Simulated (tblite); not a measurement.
**Run report: C$_{3}$H$_{5}$BF$_{2}$Si, geometry relaxation**

System: C$_{3}$H$_{5}$BF$_{2}$Si.
Method: GFN2-xTB geometry optimisation, gas phase (tblite 0.8.0).

It belongs to a series of runs on one base structure; here: H on Si replaced by propynyl.

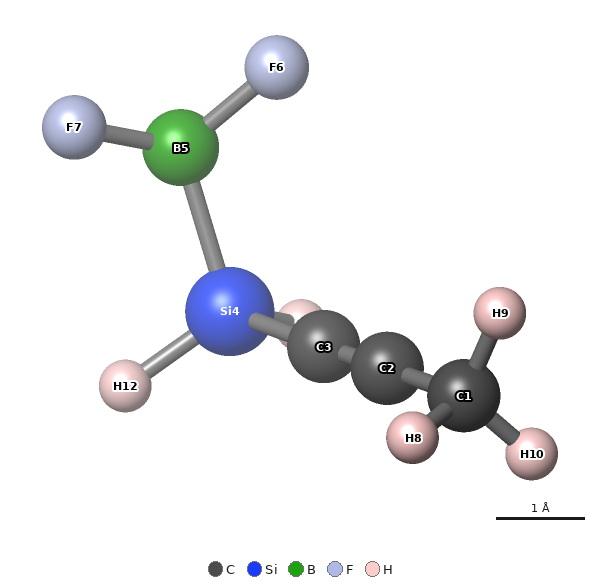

Fig. 1: The structure as given in the input (ball-and-stick view, seen at a tilt; atoms are numbered from 1 in the order of the input). Bond lengths as drawn: B–F 1.45 to 1.47 Å, B–Si 1.95 Å, C–C 1.22 to 1.48 Å, C–H 1.09 to 1.12 Å, C–Si 1.83 Å and H–Si 1.46 Å.

The input:
```
{"job": {"kind": "relax", "xc": "GFN2-xTB", "basis": "xTB"}, "charge": 0, "multiplicity": 1}
C      2.724600     0.413700     0.047000
C      1.327200    -0.050900     0.150600
C      0.177700    -0.438700     0.244000
Si    -1.554900    -1.007100     0.356000
B     -2.778700     0.456400    -0.057200
F     -2.355700     1.245500    -1.221800
F     -3.147700     1.266200     1.087000
H      3.131200     0.692900     1.055800
H      2.784400     1.360200    -0.549900
H      3.286300    -0.404300    -0.395100
H     -1.739200    -2.027600    -0.676300
H     -1.854000    -1.507000     1.698700
```

The first line tells a small driver script what to run in tblite; the rest is the geometry in Å.

Run on 1 CPU thread, shared host.

Run as:
```bash
OMP_NUM_THREADS=1 python <driver script> task.json out
```

Output:
```
step      E/eV     max force
  0    -581.80333    4.158
  1    -582.31098    2.273
  2    -582.22928    6.301
  3    -582.60072    1.484
  4    -582.66706    0.984
  5    -582.77367    1.533
  6    -582.79925    0.672
  7    -582.81599    0.412
  8    -582.82538    0.324
  9    -582.83237    0.360
 10    -582.83822    0.259
 11    -582.84293    0.173
 12    -582.84661    0.162
 13    -582.84942    0.181
 14    -582.85109    0.121
 15    -582.85179    0.071
 16    -582.85228    0.070
 17    -582.85299    0.106
 18    -582.85399    0.142
 19    -582.85508    0.122
 20    -582.85595    0.063
 21    -582.85656    0.070
 22    -582.85708    0.070
 23    -582.85766    0.087
 24    -582.85823    0.066
 25    -582.85862    0.048
 26    -582.85883    0.046
 27    -582.85896    0.035
 28    -582.85907    0.028
 29    -582.85922    0.040
 30    -582.85939    0.043
 31    -582.85956    0.040
 32    -582.85971    0.036
 33    -582.85985    0.036
 34    -582.86002    0.040
 35    -582.86020    0.050
 36    -582.86037    0.038
 37    -582.86053    0.044
 38    -582.86076    0.056
 39    -582.86117    0.068
 40    -582.86184    0.099
 41    -582.86262    0.084
 42    -582.86321    0.069
 43    -582.86363    0.055
 44    -582.86399    0.077
 45    -582.86434    0.079
 46    -582.86459    0.044
 47    -582.86470    0.024
 48    -582.86475    0.025
 49    -582.86480    0.027
 50    -582.86487    0.029
 51    -582.86493    0.018
 52    -582.86496    0.011
 53    -582.86497    0.010
 54    -582.86499    0.010
 55    -582.86500    0.010
 56    -582.86502    0.013
 57    -582.86504    0.009
```

Trajectory as extended XYZ (Å, eV, eV/Å), 18 of the 58 frames kept, from step=0 to step=57:
```
12
Properties=species:S:1:pos:R:3:forces:R:3 step=0 energy=-581.80333
C     2.7246    0.4137    0.0470   -0.7770   0.6730   0.5530
C     1.3272   -0.0509    0.1506    0.0510   0.2880   0.1280
C     0.1777   -0.4387    0.2440    1.3230   0.5010  -0.0510
Si   -1.5549   -1.0071    0.3560   -0.7220  -0.7880  -0.1590
B    -2.7787    0.4564   -0.0572    1.2730   3.9480   0.2850
F    -2.3557    1.2455   -1.2218   -1.5900  -1.4370   2.7150
F    -3.1477    1.2662    1.0870    0.3710  -1.4260  -2.9710
H     3.1312    0.6929    1.0558   -0.3990  -0.5340  -0.7640
H     2.7844    1.3602   -0.5499   -0.1210  -0.9790   0.2030
H     3.2863   -0.4043   -0.3951    0.2510   0.2510  -0.0250
H    -1.7392   -2.0276   -0.6763    0.1800  -0.3630  -0.0130
H    -1.8540   -1.5070    1.6987    0.1610  -0.1350   0.0990
12
Properties=species:S:1:pos:R:3:forces:R:3 step=3 energy=-582.60072
C     2.7087    0.4240    0.0574   -0.2570  -0.1970  -0.0320
C     1.3311   -0.0360    0.1573    0.7830   0.4360   0.0390
C     0.1996   -0.4298    0.2448   -1.0530  -0.3890   0.1140
Si   -1.5759   -1.0229    0.3466    0.2310  -0.0030  -0.0490
B    -2.6997    0.5531   -0.0383    1.3120  -0.5430   0.4300
F    -2.4212    1.2174   -1.1396   -0.6210   0.6250  -0.1990
F    -3.1505    1.2405    0.9895   -0.5770   0.6120  -0.2200
H     3.1169    0.6726    1.0349   -0.0690  -0.1640   0.1250
H     2.7784    1.3270   -0.5471   -0.0910  -0.0930  -0.1740
H     3.2914   -0.3838   -0.3912    0.0940   0.1920   0.0180
H    -1.7314   -2.0480   -0.6795    0.1030  -0.3300  -0.0430
H    -1.8462   -1.5147    1.7038    0.1450  -0.1450  -0.0090
12
Properties=species:S:1:pos:R:3:forces:R:3 step=7 energy=-582.81599
C     2.6929    0.4188    0.0594    0.0840   0.0320  -0.0140
C     1.3212   -0.0226    0.1695   -0.1490  -0.1560   0.0000
C     0.1897   -0.4413    0.2523    0.4100  -0.0230   0.0310
Si   -1.5498   -1.0516    0.3450   -0.0570   0.1060   0.0030
B    -2.5639    0.5946    0.0054    0.0260   0.1590  -0.0560
F    -2.5087    1.2597   -1.1317   -0.0760   0.0940  -0.2310
F    -3.2083    1.2783    0.9297   -0.1810   0.0840   0.1620
H     3.1025    0.6489    1.0427   -0.0620   0.0040   0.0340
H     2.7640    1.3087   -0.5650   -0.0700   0.0330  -0.0040
H     3.3037   -0.3643   -0.3909   -0.0480  -0.0410  -0.0030
H    -1.7174   -2.0905   -0.6796    0.0270  -0.0940   0.0860
H    -1.8248   -1.5394    1.7020    0.0960  -0.1980  -0.0070
12
Properties=species:S:1:pos:R:3:forces:R:3 step=10 energy=-582.83822
C     2.6975    0.4211    0.0585    0.0060  -0.0280  -0.0070
C     1.3302   -0.0310    0.1692    0.1480  -0.0220  -0.0210
C     0.2079   -0.4604    0.2605   -0.0720  -0.1580   0.0400
Si   -1.5427   -1.0464    0.3467   -0.0890   0.2420  -0.0280
B    -2.5488    0.6388    0.0055   -0.0510  -0.1490  -0.0180
F    -2.5346    1.2764   -1.1538   -0.0640   0.0380   0.0860
F    -3.2359    1.2901    0.9313    0.0250   0.0250  -0.1140
H     3.0925    0.6462    1.0494    0.0100   0.0380  -0.0370
H     2.7523    1.3110   -0.5689    0.0010  -0.0030   0.0480
H     3.3014   -0.3675   -0.3922    0.0190   0.0310   0.0090
H    -1.7113   -2.1083   -0.6653    0.0020   0.0680   0.1300
H    -1.8072   -1.5705    1.6978    0.0640  -0.0830  -0.0870
12
Properties=species:S:1:pos:R:3:forces:R:3 step=13 energy=-582.84942
C     2.7017    0.4198    0.0576   -0.0360  -0.0250   0.0130
C     1.3395   -0.0442    0.1669   -0.0770  -0.0500   0.0190
C     0.2206   -0.4842    0.2682   -0.0100  -0.0080  -0.0020
Si   -1.5483   -1.0191    0.3463    0.1120  -0.1310   0.0540
B    -2.5584    0.6443   -0.0005   -0.0770   0.0290  -0.0190
F    -2.5503    1.2867   -1.1566   -0.0460   0.0060   0.0370
F    -3.2445    1.2970    0.9234   -0.0140   0.0220  -0.0530
H     3.0904    0.6512    1.0483    0.0450   0.0130  -0.0030
H     2.7474    1.3133   -0.5643    0.0090  -0.0110   0.0020
H     3.3041   -0.3672   -0.3926    0.1050   0.0280  -0.0150
H    -1.7095   -2.1043   -0.6412   -0.0300   0.0960   0.0460
H    -1.7915   -1.5940    1.6833    0.0190   0.0310  -0.0800
12
Properties=species:S:1:pos:R:3:forces:R:3 step=17 energy=-582.85299
C     2.7022    0.4159    0.0585    0.0430  -0.0010  -0.0020
C     1.3419   -0.0537    0.1689    0.0850  -0.0100   0.0020
C     0.2241   -0.4934    0.2708   -0.0140  -0.0030   0.0000
Si   -1.5418   -1.0196    0.3509   -0.0600   0.0840  -0.0220
B    -2.5668    0.6473   -0.0028    0.0060  -0.0290   0.0170
F    -2.5638    1.2917   -1.1574   -0.0190  -0.0290  -0.0070
F    -3.2542    1.3042    0.9166   -0.0260  -0.0060   0.0000
H     3.0946    0.6530    1.0468    0.0140  -0.0020   0.0070
H     2.7447    1.3104   -0.5625   -0.0170  -0.0030  -0.0050
H     3.3191   -0.3604   -0.3935    0.0340   0.0160   0.0030
H    -1.7146   -2.0953   -0.6331   -0.0360  -0.0110  -0.0610
H    -1.7841   -1.6009    1.6755   -0.0090  -0.0070   0.0660
12
Properties=species:S:1:pos:R:3:forces:R:3 step=20 energy=-582.85595
C     2.7124    0.4109    0.0601    0.0180   0.0100  -0.0010
C     1.3552   -0.0702    0.1734    0.0340  -0.0430  -0.0100
C     0.2314   -0.4978    0.2717   -0.0290   0.0010  -0.0050
Si   -1.5424   -1.0139    0.3545   -0.0150   0.0510  -0.0150
B    -2.5811    0.6489   -0.0027    0.0450  -0.0030   0.0300
F    -2.5823    1.2876   -1.1615   -0.0180  -0.0580   0.0180
F    -3.2723    1.3101    0.9119   -0.0100  -0.0410  -0.0130
H     3.1051    0.6543    1.0459    0.0070   0.0110   0.0390
H     2.7380    1.3046   -0.5614   -0.0110   0.0440  -0.0140
H     3.3488   -0.3472   -0.3941   -0.0140  -0.0490  -0.0040
H    -1.7318   -2.0830   -0.6410   -0.0090   0.0390   0.0040
H    -1.7796   -1.6051    1.6818    0.0030   0.0380  -0.0280
12
Properties=species:S:1:pos:R:3:forces:R:3 step=23 energy=-582.85766
C     2.7192    0.4097    0.0609   -0.0230  -0.0110   0.0050
C     1.3637   -0.0830    0.1744   -0.0240  -0.0050  -0.0020
C     0.2335   -0.4972    0.2706    0.0510   0.0170  -0.0140
Si   -1.5441   -1.0060    0.3542    0.0760  -0.0400   0.0110
B    -2.5821    0.6479    0.0014    0.0010   0.0330   0.0040
F    -2.5918    1.2769   -1.1615   -0.0140  -0.0230  -0.0270
F    -3.2816    1.3067    0.9096   -0.0270  -0.0170   0.0280
H     3.1106    0.6559    1.0488   -0.0160  -0.0050  -0.0300
H     2.7340    1.3060   -0.5615    0.0020  -0.0300   0.0310
H     3.3595   -0.3464   -0.3942   -0.0290   0.0040   0.0130
H    -1.7413   -2.0713   -0.6453   -0.0020   0.0420   0.0170
H    -1.7783   -1.5998    1.6815    0.0040   0.0350  -0.0360
12
Properties=species:S:1:pos:R:3:forces:R:3 step=27 energy=-582.85896
C     2.7234    0.4063    0.0622    0.0110  -0.0020   0.0010
C     1.3730   -0.0939    0.1750    0.0020   0.0350   0.0000
C     0.2405   -0.4987    0.2685   -0.0020  -0.0220  -0.0050
Si   -1.5358   -0.9998    0.3551   -0.0100   0.0230  -0.0010
B    -2.5825    0.6522    0.0057   -0.0070  -0.0140  -0.0040
F    -2.6065    1.2655   -1.1657   -0.0200   0.0030   0.0050
F    -3.2964    1.3024    0.9096   -0.0020  -0.0110  -0.0040
H     3.1134    0.6564    1.0483    0.0000  -0.0070   0.0140
H     2.7299    1.3028   -0.5578    0.0140   0.0000  -0.0060
H     3.3675   -0.3449   -0.3930    0.0020  -0.0150  -0.0050
H    -1.7506   -2.0559   -0.6472    0.0070   0.0040  -0.0110
H    -1.7748   -1.5933    1.6780    0.0050   0.0050   0.0170
12
Properties=species:S:1:pos:R:3:forces:R:3 step=30 energy=-582.85939
C     2.7261    0.4046    0.0629    0.0080   0.0160   0.0000
C     1.3743   -0.0895    0.1750   -0.0200  -0.0180  -0.0020
C     0.2444   -0.5024    0.2662   -0.0020   0.0060  -0.0010
Si   -1.5337   -0.9949    0.3554   -0.0140  -0.0370   0.0090
B    -2.5854    0.6507    0.0057   -0.0090   0.0130  -0.0050
F    -2.6146    1.2621   -1.1664   -0.0220   0.0050   0.0020
F    -3.3010    1.2982    0.9099   -0.0080  -0.0050  -0.0020
H     3.1139    0.6548    1.0494    0.0180  -0.0080   0.0210
H     2.7327    1.3006   -0.5565    0.0290   0.0250  -0.0200
H     3.3691   -0.3469   -0.3930   -0.0010  -0.0190   0.0020
H    -1.7518   -2.0491   -0.6498    0.0110   0.0090   0.0060
H    -1.7730   -1.5887    1.6800    0.0110   0.0130  -0.0100
12
Properties=species:S:1:pos:R:3:forces:R:3 step=34 energy=-582.86002
C     2.7308    0.4047    0.0640   -0.0100  -0.0110  -0.0010
C     1.3759   -0.0862    0.1739    0.0250  -0.0030  -0.0090
C     0.2484   -0.5063    0.2627   -0.0130   0.0280   0.0040
Si   -1.5319   -0.9925    0.3564    0.0080   0.0350  -0.0170
B    -2.5902    0.6512    0.0054   -0.0110  -0.0140   0.0020
F    -2.6334    1.2585   -1.1682   -0.0100   0.0040   0.0000
F    -3.3115    1.2911    0.9105   -0.0060   0.0030   0.0050
H     3.1180    0.6499    1.0534    0.0030  -0.0020  -0.0280
H     2.7443    1.3009   -0.5576    0.0230  -0.0160   0.0230
H     3.3696   -0.3527   -0.3910   -0.0120   0.0130   0.0150
H    -1.7512   -2.0393   -0.6533    0.0020  -0.0280  -0.0030
H    -1.7676   -1.5800    1.6825    0.0020  -0.0090   0.0090
12
Properties=species:S:1:pos:R:3:forces:R:3 step=37 energy=-582.86053
C     2.7335    0.4038    0.0647    0.0220  -0.0190   0.0000
C     1.3786   -0.0854    0.1714   -0.0050   0.0260  -0.0010
C     0.2502   -0.5032    0.2606   -0.0090   0.0360  -0.0010
Si   -1.5303   -0.9879    0.3552   -0.0040   0.0090  -0.0090
B    -2.5985    0.6498    0.0045   -0.0070  -0.0010   0.0040
F    -2.6508    1.2567   -1.1692   -0.0070  -0.0050   0.0060
F    -3.3207    1.2857    0.9119   -0.0040  -0.0020   0.0020
H     3.1231    0.6454    1.0530   -0.0070   0.0070   0.0160
H     2.7594    1.2999   -0.5556   -0.0160  -0.0060   0.0080
H     3.3687   -0.3564   -0.3868    0.0280  -0.0270  -0.0200
H    -1.7499   -2.0355   -0.6557    0.0050  -0.0170   0.0160
H    -1.7623   -1.5737    1.6847    0.0040  -0.0010  -0.0220
12
Properties=species:S:1:pos:R:3:forces:R:3 step=40 energy=-582.86184
C     2.7466    0.3953    0.0668    0.0340   0.0130   0.0040
C     1.3847   -0.0745    0.1642   -0.0450   0.0050   0.0180
C     0.2521   -0.4814    0.2542    0.0210   0.0490  -0.0210
Si   -1.5265   -0.9722    0.3482   -0.0100  -0.0970   0.0180
B    -2.6210    0.6451    0.0040   -0.0160   0.0410  -0.0100
F    -2.6965    1.2492   -1.1699   -0.0060  -0.0060  -0.0020
F    -3.3449    1.2704    0.9171   -0.0070  -0.0040   0.0090
H     3.1332    0.6355    1.0559   -0.0010  -0.0300   0.0560
H     2.7932    1.2940   -0.5468   -0.0330   0.0030  -0.0480
H     3.3729   -0.3738   -0.3816    0.0340  -0.0230  -0.0160
H    -1.7446   -2.0314   -0.6565    0.0200   0.0340   0.0530
H    -1.7481   -1.5569    1.6832    0.0090   0.0140  -0.0600
12
Properties=species:S:1:pos:R:3:forces:R:3 step=44 energy=-582.86399
C     2.7703    0.3829    0.0711   -0.0230   0.0050   0.0070
C     1.3955   -0.0578    0.1567    0.0240  -0.0060   0.0120
C     0.2540   -0.4399    0.2406   -0.0180   0.0050  -0.0270
Si   -1.5199   -0.9544    0.3387    0.0120   0.0760   0.0000
B    -2.6548    0.6438    0.0035   -0.0010  -0.0290   0.0000
F    -2.7712    1.2371   -1.1722    0.0030   0.0030  -0.0060
F    -3.3862    1.2479    0.9253    0.0090  -0.0040   0.0030
H     3.1483    0.6131    1.0676    0.0030  -0.0350  -0.0070
H     2.8373    1.2822   -0.5415   -0.0090  -0.0220  -0.0210
H     3.3858   -0.3998   -0.3741   -0.0180   0.0340   0.0230
H    -1.7337   -2.0228   -0.6506    0.0200  -0.0040  -0.0100
H    -1.7241   -1.5329    1.6737   -0.0020  -0.0220   0.0270
12
Properties=species:S:1:pos:R:3:forces:R:3 step=47 energy=-582.86470
C     2.7765    0.3798    0.0737   -0.0040  -0.0110  -0.0010
C     1.3997   -0.0518    0.1557   -0.0010  -0.0050   0.0000
C     0.2541   -0.4229    0.2310   -0.0090   0.0020  -0.0120
Si   -1.5168   -0.9423    0.3362   -0.0070   0.0060   0.0080
B    -2.6690    0.6404    0.0022    0.0020   0.0030  -0.0020
F    -2.7976    1.2323   -1.1732   -0.0020  -0.0010   0.0020
F    -3.3991    1.2379    0.9291    0.0010   0.0010  -0.0040
H     3.1543    0.5996    1.0721    0.0030   0.0150  -0.0080
H     2.8527    1.2754   -0.5431   -0.0070  -0.0020   0.0170
H     3.3877   -0.4063   -0.3687   -0.0010  -0.0090  -0.0040
H    -1.7258   -2.0176   -0.6481    0.0210   0.0070  -0.0090
H    -1.7155   -1.5250    1.6718    0.0050  -0.0040   0.0120
12
Properties=species:S:1:pos:R:3:forces:R:3 step=50 energy=-582.86487
C     2.7798    0.3762    0.0748    0.0060   0.0010   0.0020
C     1.4014   -0.0494    0.1544   -0.0130  -0.0090   0.0030
C     0.2539   -0.4155    0.2255    0.0040   0.0050  -0.0020
Si   -1.5158   -0.9363    0.3357   -0.0020  -0.0280   0.0050
B    -2.6753    0.6391    0.0019   -0.0060   0.0090   0.0010
F    -2.8122    1.2287   -1.1734   -0.0010   0.0010  -0.0050
F    -3.4066    1.2323    0.9305   -0.0050   0.0080   0.0020
H     3.1577    0.5967    1.0728    0.0010  -0.0010   0.0050
H     2.8607    1.2724   -0.5398   -0.0070   0.0030  -0.0060
H     3.3881   -0.4124   -0.3670    0.0010  -0.0060  -0.0030
H    -1.7200   -2.0129   -0.6493    0.0160   0.0130   0.0010
H    -1.7105   -1.5196    1.6726    0.0060   0.0020  -0.0030
12
Properties=species:S:1:pos:R:3:forces:R:3 step=54 energy=-582.86499
C     2.7782    0.3759    0.0749   -0.0020  -0.0010  -0.0020
C     1.4003   -0.0520    0.1559    0.0040   0.0020   0.0000
C     0.2518   -0.4152    0.2243    0.0010  -0.0020   0.0100
Si   -1.5171   -0.9385    0.3376    0.0010   0.0070  -0.0040
B    -2.6742    0.6403    0.0019   -0.0040  -0.0030   0.0020
F    -2.8083    1.2303   -1.1739    0.0020  -0.0050   0.0050
F    -3.4047    1.2358    0.9299   -0.0010   0.0050  -0.0020
H     3.1572    0.5976    1.0724   -0.0020  -0.0010  -0.0020
H     2.8553    1.2722   -0.5405   -0.0020  -0.0020   0.0000
H     3.3876   -0.4116   -0.3678   -0.0030   0.0000   0.0000
H    -1.7146   -2.0126   -0.6497    0.0040  -0.0020  -0.0070
H    -1.7102   -1.5229    1.6738    0.0020   0.0020  -0.0010
12
Properties=species:S:1:pos:R:3:forces:R:3 step=57 energy=-582.86504
C     2.7783    0.3753    0.0748   -0.0030  -0.0020   0.0000
C     1.4004   -0.0519    0.1562    0.0030   0.0040   0.0010
C     0.2516   -0.4137    0.2260   -0.0060  -0.0010   0.0060
Si   -1.5170   -0.9379    0.3370   -0.0030   0.0030   0.0010
B    -2.6769    0.6393    0.0027    0.0020   0.0070  -0.0010
F    -2.8095    1.2290   -1.1734   -0.0010  -0.0060   0.0020
F    -3.4062    1.2377    0.9298    0.0020  -0.0040  -0.0020
H     3.1571    0.5965    1.0724    0.0020   0.0010  -0.0030
H     2.8551    1.2714   -0.5408    0.0020  -0.0020   0.0010
H     3.3867   -0.4130   -0.3679    0.0010   0.0010  -0.0020
H    -1.7102   -2.0118   -0.6519    0.0010   0.0020  -0.0010
H    -1.7083   -1.5217    1.6737   -0.0010  -0.0020  -0.0020
```

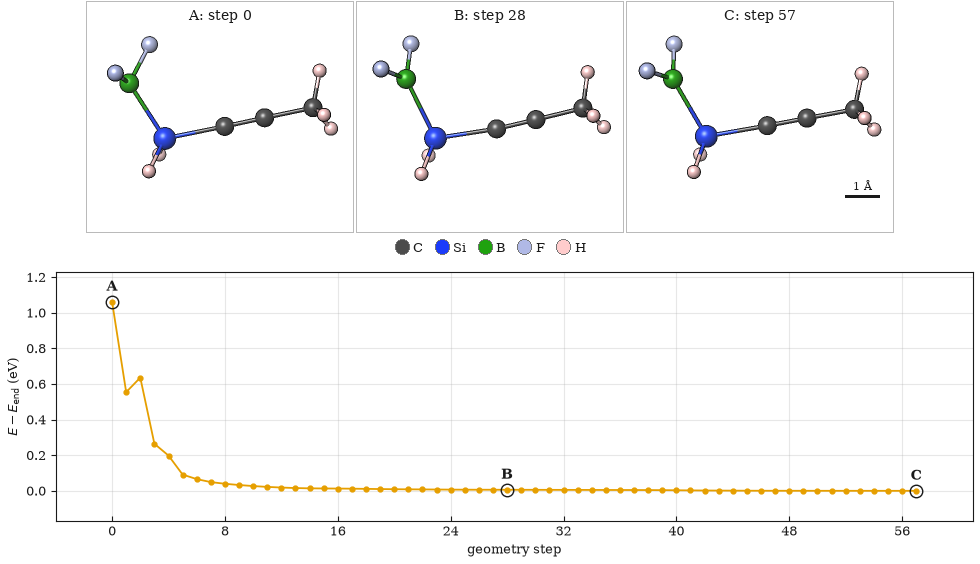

Fig. 2: Frames of the relaxation (ball-and-stick view, seen at a tilt) above the curves, on which the letters mark them (steps are counted from 0).

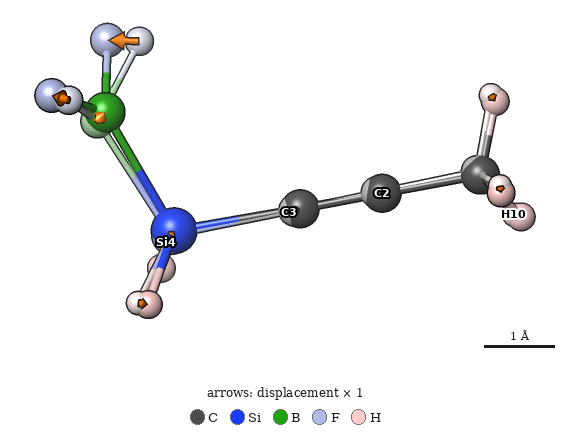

Fig. 3: Start (faint) and end (solid) with the displacements as orange arrows, at true length (ball-and-stick view, seen at a tilt). The two geometries are laid on each other by the best rigid fit. The largest move after the best rigid fit is that of F6, 0.46 Å. By element the largest moves are F 0.46 Å, B 0.22 Å, H 0.15 Å, Si 0.08 Å, C 0.08 Å. Distances before and after: B5–F6 1.469 → 1.322 Å, B5–F7 1.450 → 1.323 Å, Si4–B5 1.952 → 1.986 Å, C1–H8 1.123 → 1.090 Å. Among the angles that change: Si4–B5–F6 113.0° → 124.2°, Si4–B5–F7 114.3° → 124.3°, B5–Si4–H11 107.1° → 112.9°. Over 57 geometry steps the energy falls by 1.062 eV. Largest force component: 3.9 eV/Å at the start, 0.007 eV/Å at the end. (Atoms are counted from 1 in the order of the input.)

Key numbers:

| quantity | value |
| --- | --- |
| outcome | converged |
| total energy | −582.8650 eV |
| peak memory | 0.18 GiB |

Cost: the GFN2-xTB geometry optimisation behind this (12 atoms in its input) took 0.28 s (wall time) on one thread of Arm Neoverse V1. The machine was shared with other jobs, which can slow a run.
